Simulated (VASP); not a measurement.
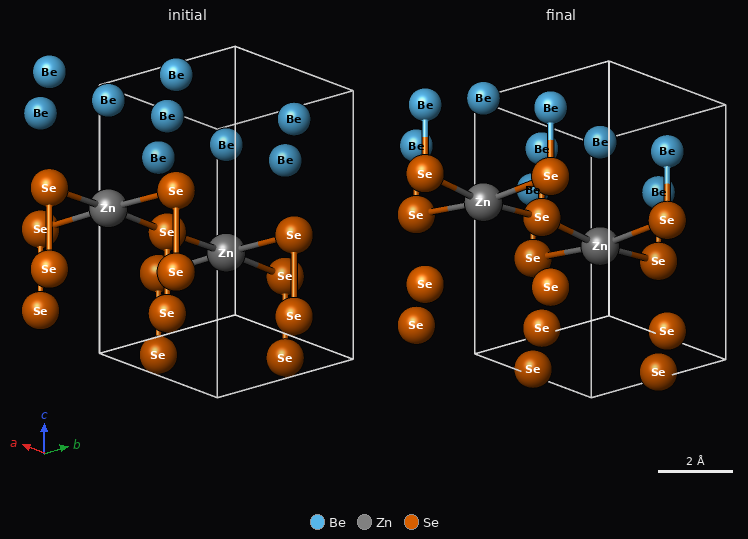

The structure of a crystal of Be$_{3}$ZnSe$_{4}$ (a generated structure, set up in P4mm) before (left) and after (right) a relaxation, at one scale.

A ball-and-stick model of the cell of the calculation, repeated 2 × 1 × 1 with one cell outlined, seen from a free direction.

The run lets cell and atoms move.

The calculation used VASP 6.6.1, Kohn-Sham DFT of a periodic cell, PBE, VASP PAW PBE potentials, recommended.

The input:
```
SYSTEM = Be3ZnSe4
ALGO = Fast ; EDIFF = 1E-4
EDIFFG = -0.08 ; ENCUT = 520
GGA = PE ; IBRION = 2
ISIF = 3 ; ISMEAR = 0
LASPH = .TRUE. ; LCHARG = .FALSE.
LREAL = .FALSE. ; LWAVE = .FALSE.
NELM = 60 ; NSW = 24
PREC = Normal ; SIGMA = 0.15
```

Command:
```bash
cat potpaw_PBE.64/Be/POTCAR potpaw_PBE.64/Zn/POTCAR potpaw_PBE.64/Se/POTCAR > POTCAR
mpirun -np 1 vasp_std > vasp.out
```

Summarise the run.

The relaxation stopped without meeting its thresholds, so the last structure isn't shown to be converged. Over 23 geometry steps the energy falls by 572 meV per atom. Largest force component: 1.2 eV/Å at the start, 1.9 eV/Å at the end. The pressure goes from 2.14 to 1.74 GPa. The largest moves relative to the cell, 0.59 Å, are those of Be and Se atoms. Largest moves by element: Be 0.59 Å, Se 0.59 Å, Zn 0.35 Å. Cell: a = b 4.885 → 4.834 Å (−1.0 %), c 7.721 → 7.325 Å (−5.1 %). Volume −7.1 %. Near-neighbour distances that change, for instance: Be–Se 3.334 → 1.980 Å, Se–Se 2.341 → 3.185 Å, Be–Se 2.047 → 2.161 Å, Se–Zn 2.443 → 2.425 Å. New bonds form: Be–Se (3.33 → 1.98 Å). Bonds break: Se–Se (2.34 → 3.18 Å). Among the angles between lasting bonds that change: Zn–Se–Zn 177.8° → 171.0°, Se–Zn–Se 177.8° → 171.0°. The space group stays P4mm (No. 99).

Time and hardware: the PBE cell relaxation behind this (8 atoms in its input) lasted 3.2 min of wall time on one MPI rank of Intel Xeon Platinum 8488C (Sapphire Rapids). The host was shared with other jobs, which can slow a run.
